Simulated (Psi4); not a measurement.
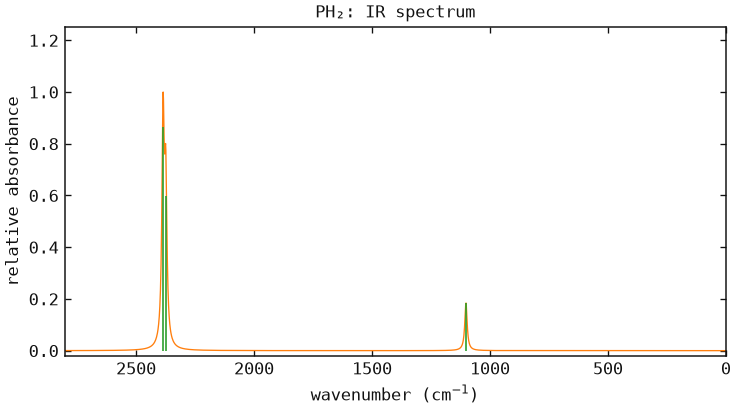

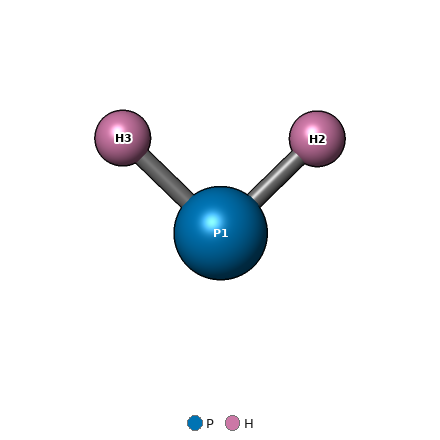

Infrared spectrum of PH₂, SMILES [PH2], doublet. Unscaled harmonic wavenumbers and double-harmonic intensities, r2SCAN/cc-pVDZ, Psi4 1.11, at a geometry relaxed at this level, isolated molecule. Lorentzian lines of 12 cm⁻¹ full width. Close modes add up in the curve.

Question: List the modes.

Answer:
```
  cm⁻¹  km/mol
1101.7    17.6
2374.3    57.3
2385.6    82.7
```

Known limits of this run: double-zeta basis.

Run time: the Psi4 run behind this (3 atoms in its input) needed 60 s of wall time on one thread of Intel Xeon at 2.7 GHz. The host was shared with other jobs.
